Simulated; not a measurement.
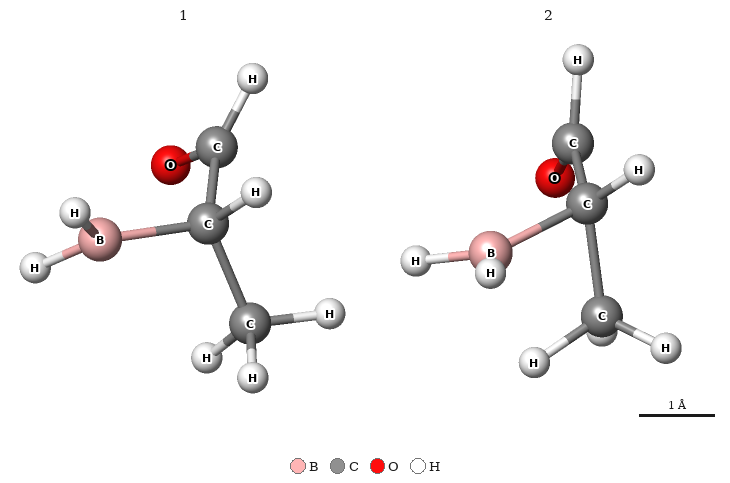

Two geometries of C3H7BO (coarse preliminary run), drawn at one scale. One is the start of a relaxation, the other its converged end. The picture is a ball-and-stick view, seen at a tilt.

The calculation used an electronic-structure code, RKS PBE-D4/def2-SVP. (force threshold 0.03 eV/Å; at most 200 steps)

Q: Which one is relaxed?

A: Structure 2 is the relaxed one. The start comes from a force field. The atom that moves furthest after the best rigid fit is an H atom (1.19 Å). By element the largest moves are H 1.19 Å, B 0.39 Å, O 0.37 Å, C 0.33 Å. Some distances before and after: B–H 2.755 → 1.658 Å, B–C 2.505 → 1.924 Å, C–H 1.044 → 1.131 Å, C–O 1.290 → 1.219 Å. Bond angles that change, for instance: B–C–C 109.1° → 76.2°, C–C–H 104.7° → 114.0°, C–C–H 122.7° → 114.1°. Among other motions, groups turn about C–C by about 60°, B–C by about 35°. After 23 accepted moves (25 points after the start) the energy has fallen by 0.846 eV. Largest force component: 6.2 eV/Å at the start, 0.015 eV/Å at the end. The line search rejected the trial steps at points 6, 9 of the run, counted from 0. Cost: 29 s on 4 threads of Arm Neoverse V1, with other jobs on the host.
